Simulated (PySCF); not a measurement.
**H$_{2}$InO$_{4}$P···C$_{3}$H$_{6}$O$_{3}$···C$_{3}$H$_{6}$O$_{3}$: density, localisation and related maps**

```xyz
32

In   -0.6699   -1.9738   -2.4928
O    -0.3317    2.2440   -2.2659
P     0.3632    0.8113   -2.2796
O     0.1394    0.1176   -3.5987
O     1.8947    1.2362   -2.1493
O    -0.0450    0.0034   -1.0878
H    -1.1958    2.1991   -1.8345
H     2.3360    1.2172   -3.0021
C    -2.6784   -0.5715    0.4960
O    -2.8279   -0.8477   -0.8954
C    -2.8140    0.2111   -1.6905
O    -2.7968    1.3575   -1.3306
O    -2.9029   -0.2038   -2.9453
C    -2.9512    0.8022   -3.9588
H    -1.6585   -0.2321    0.6896
H    -2.8810   -1.5044    1.0026
H    -3.3833    0.2027    0.7996
H    -1.9317    1.0068   -4.2711
H    -3.4295    1.7122   -3.5756
H    -3.5357    0.3843   -4.7857
C     2.8857   -1.4212   -0.1822
O     3.4278   -1.0987   -1.4667
C     2.7763   -1.5649   -2.5084
O     1.9024   -2.3970   -2.4748
O     3.2677   -1.0461   -3.6198
C     2.6546   -1.4713   -4.8378
H     1.8920   -0.9772   -0.0820
H     3.5673   -0.9750    0.5303
H     2.8248   -2.5099   -0.0499
H     3.2229   -1.0038   -5.6341
H     1.6101   -1.1451   -4.8653
H     2.6969   -2.5616   -4.9154
```

Geometry: GFN2-xTB; core potentials replace the inner electrons of In.

Computed with PBE0-D3(BJ)/def2-SVP, SCF density, gas phase, scalar-relativistic core potentials on the heavy atoms in PySCF.

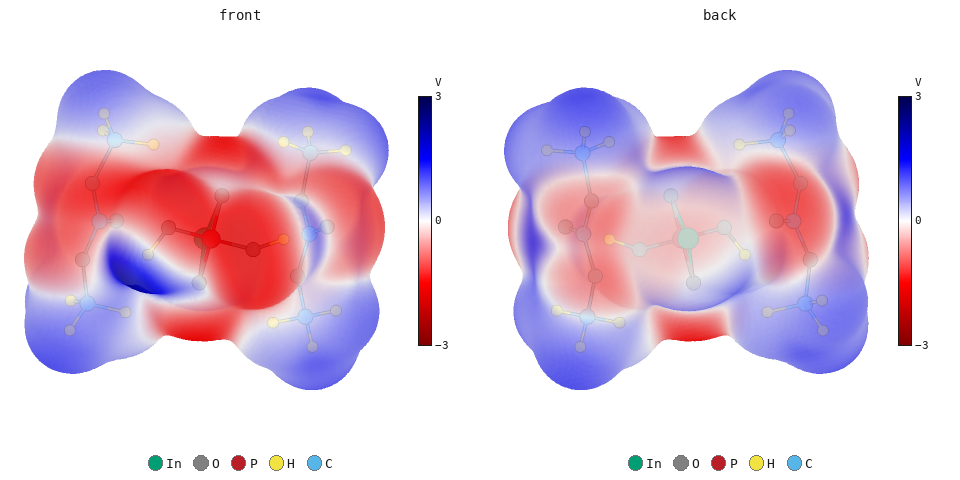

Figure 1. The electrostatic potential painted on the density surface at 0.002 e/bohr³, seen from the front and from behind; red is negative and blue positive.

**Where is the surface potential most negative and most positive?**

The most negative region (about −1.7 V) lies over O2, the most positive (about +2.0 V) over H8. O2 is a likely acceptor of a hydrogen bond.

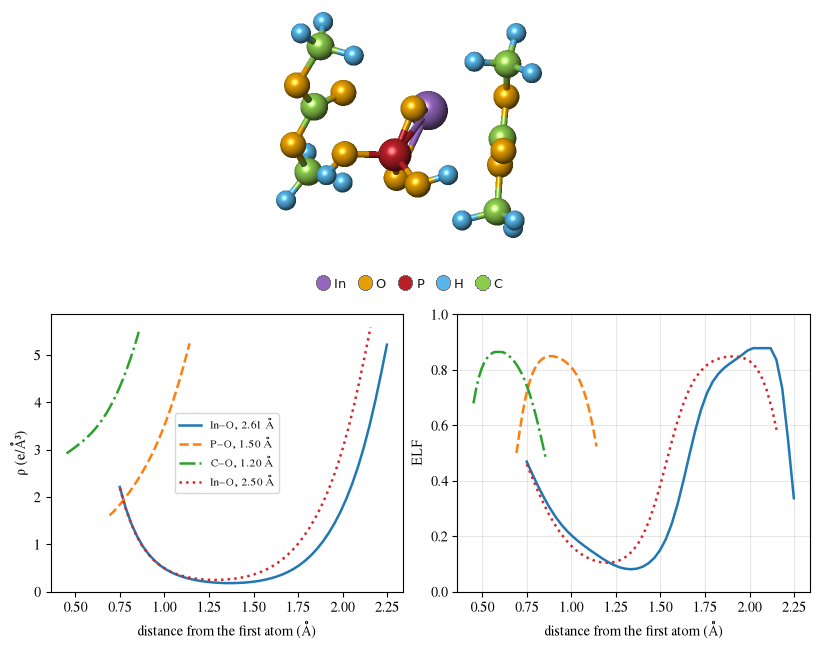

Figure 2. Electron density and ELF along straight lines between neighbouring atoms. The curves leave out the atomic cores. The structure is drawn too.

**What can be read from the curves?**

In1···O24 (2.61 Å): the density falls to about 0.18 e/Å³ on the way; the ELF dips to about 0.10 between them.
P–O (1.50 Å): ρ is about 1.8 e/Å³ halfway; the ELF peaks at about 0.85 between the atoms, as expected for a polar covalent bond.
C–O (1.20 Å): ρ at the midpoint is about 3.4 e/Å³; the ELF peaks at about 0.85 between the atoms (a multiple bond).
In–O (2.50 Å): ρ is about 0.25 e/Å³ halfway; the ELF is about 0.10 at the midpoint.

Run time: the PySCF run behind this (32 atoms in its input) took 7 min on one thread of Intel Xeon 6975P-C, with a peak memory of 1.1 GiB. The host was shared with other jobs.
